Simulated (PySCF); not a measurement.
SiHF: polarizability calculation

- system: SiHF, SMILES F[SiH]
- method: HF/ATZP, RHF (PySCF 2.14.0)

The run did not end well. The geometry comes from this level: embedded from SMILES, force field.

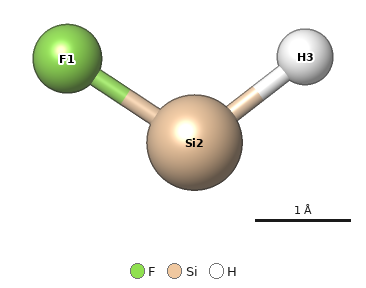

**Figure 1.** The input geometry (ball-and-stick view, seen on its broad side; atoms are numbered from 1 in the order of the input). Bond lengths as drawn: F–Si 1.60 Å and H–Si 1.48 Å.

Input file (calc.py):
```python
import numpy
from pyscf import gto
from pyscf.prop.polarizability import rhf
from rdkit import Chem
from rdkit.Chem import AllChem

rd = Chem.AddHs(Chem.MolFromSmiles('F[SiH]'))
AllChem.EmbedMolecule(rd, randomSeed=246)
if AllChem.MMFFOptimizeMolecule(rd) < 0:
    AllChem.UFFOptimizeMolecule(rd)
xyz = rd.GetConformer().GetPositions()
geom = [(a.GetSymbol(), tuple(x)) for a, x in zip(rd.GetAtoms(), xyz)]
for s, x in geom:
    print('%-2s %12.6f %12.6f %12.6f' % (s, *x))

molecule = gto.Mole()
molecule.atom = geom
molecule.basis = 'atzp'
molecule.charge = 0
molecule.max_memory = 1860
molecule.verbose = 4
molecule.build()

mf = molecule.RHF()
mf.kernel()

e_tot = mf.e_tot
print('Final energy', e_tot)
pol = rhf.Polarizability(mf)
alpha = pol.polarizability()
print('isotropic polarizability %.4f bohr^3' % (numpy.trace(alpha) / 3))
alpha_w = pol.polarizability_with_freq(freq=0.0774)
beta = pol.hyper_polarizability()
```

Run as:
```bash
OMP_NUM_THREADS=1 python calc.py
```

Output:
```
[17:39:07] UFFTYPER: Unrecognized charge state for atom: 1
F      1.284106    -0.280538     0.000000
Si    -0.057573     0.598188     0.000000
H     -1.226533    -0.317649     0.000000

PySCF version 2.14.0

[INPUT] num. atoms = 3
[INPUT] num. electrons = 24
[INPUT] charge = 0
[INPUT] spin (= nelec alpha-beta = 2S) = 0
[INPUT] symmetry False subgroup None
[INPUT] Mole.unit = angstrom
[INPUT] Symbol           X                Y                Z      unit          X                Y                Z       unit  Magmom
[INPUT]  1 F      1.284106217302  -0.280538384484   0.000000000000 AA    2.426609065552  -0.530140714103   0.000000000000 Bohr   0.0
[INPUT]  2 Si    -0.057573213964   0.598187732325   0.000000000000 AA   -0.108797606504   1.130410985169   0.000000000000 Bohr   0.0
[INPUT]  3 H     -1.226533003338  -0.317649347841   0.000000000000 AA   -2.317811459048  -0.600270271067   0.000000000000 Bohr   0.0

nuclear repulsion = 48.4588836507506
number of shells = 44
number of NR pGTOs = 162
number of NR cGTOs = 126
basis = atzp
ecp = {}

******** <class 'pyscf.scf.hf.RHF'> ********
method = RHF
initial guess = minao
damping factor = 0
level_shift factor = 0
DIIS = <class 'pyscf.scf.diis.CDIIS'>
diis_start_cycle = 1
diis_space = 8
diis_damp = 0
SCF conv_tol = 1e-09
SCF conv_tol_grad = None
SCF max_cycles = 50
direct_scf = True
direct_scf_tol = 1e-13
Set gradient conv threshold to 3.16228e-05
Initial guess from minao.
init E= -388.790492209116
  HOMO = -0.199973530438953  LUMO = -0.0476979206693784  gap/eV = 4.14363
cycle= 1 E= -388.95563507768  delta_E= -0.165  |g|= 0.476  |ddm|= 1.23
  HOMO = -0.355481048371374  LUMO = -0.0112816867109724  gap/eV = 9.36614
cycle= 2 E= -388.987809445819  delta_E= -0.0322  |g|= 0.329  |ddm|= 0.47
  HOMO = -0.345241219921036  LUMO = 0.000587948207513792  gap/eV = 9.41049
cycle= 3 E= -389.002692386601  delta_E= -0.0149  |g|= 0.0314  |ddm|= 0.13
  HOMO = -0.338091908698317  LUMO = 0.0074348121340608  gap/eV = 9.40226
cycle= 4 E= -389.003177262652  delta_E= -0.000485  |g|= 0.00889  |ddm|= 0.0726
  HOMO = -0.338941871452789  LUMO = 0.00713373379709659  gap/eV = 9.41720
cycle= 5 E= -389.003233065532  delta_E= -5.58e-05  |g|= 0.00259  |ddm|= 0.0251
  HOMO = -0.33915159129063  LUMO = 0.00696694888352145  gap/eV = 9.41837
cycle= 6 E= -389.003240660228  delta_E= -7.59e-06  |g|= 0.000867  |ddm|= 0.00837
  HOMO = -0.339121064642967  LUMO = 0.00697905885764088  gap/eV = 9.41786
cycle= 7 E= -389.003241777148  delta_E= -1.12e-06  |g|= 0.000214  |ddm|= 0.00309
  HOMO = -0.339103009705937  LUMO = 0.0069881189989656  gap/eV = 9.41762
cycle= 8 E= -389.003241833042  delta_E= -5.59e-08  |g|= 4.7e-05  |ddm|= 0.000578
  HOMO = -0.339102274921871  LUMO = 0.00698763647978496  gap/eV = 9.41759
cycle= 9 E= -389.003241835199  delta_E= -2.16e-09  |g|= 1.06e-05  |ddm|= 0.000129
  HOMO = -0.339102375549487  LUMO = 0.006987674621522  gap/eV = 9.41759
cycle= 10 E= -389.003241835309  delta_E= -1.1e-10  |g|= 1.9e-06  |ddm|= 3.46e-05
  HOMO = -0.339102358660753  LUMO = 0.00698775225145328  gap/eV = 9.41759
```

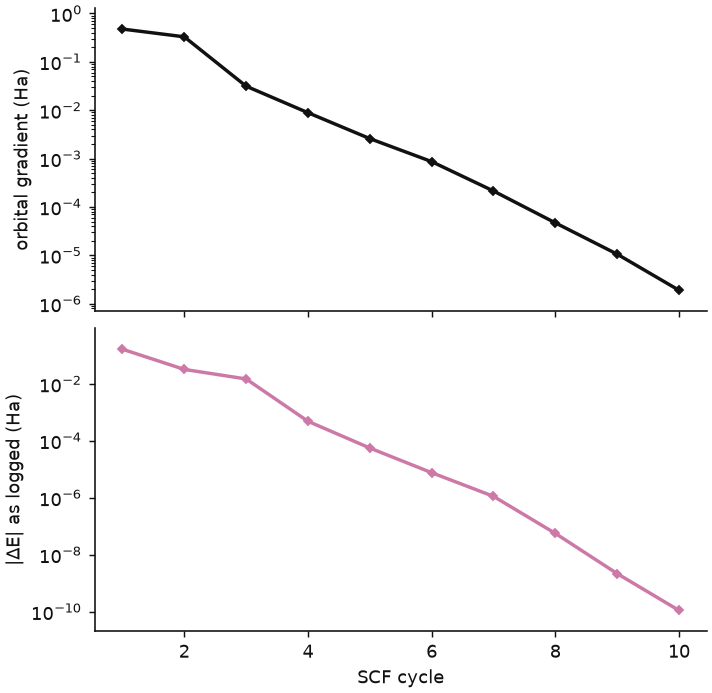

**Figure 2.** Convergence of the self-consistent field: orbital gradient and size of the energy change against the SCF cycle. The run ended after 10 cycles.

```
Extra cycle  E= -389.003241835311  delta_E= -2.1e-12  |g|= 8.01e-07  |ddm|= 4.27e-06
converged SCF energy = -389.003241835311
Final energy -389.0032418353113
Isotropic polarizability 31.8924751799
Polarizability anisotropy 1.60263661737
isotropic polarizability 31.8925 bohr^3
```

What the run reported:

| quantity | value |
| --- | --- |
| outcome | stopped at the time limit |
| basis functions | 126 |
| hardware | 1 thread of AMD EPYC (Zen 5), 96 GiB of memory available, shared host |
| wall time | 5.4 min |
| peak memory | 0.41 GiB |

The run was cut off by its time limit, so the output is incomplete.
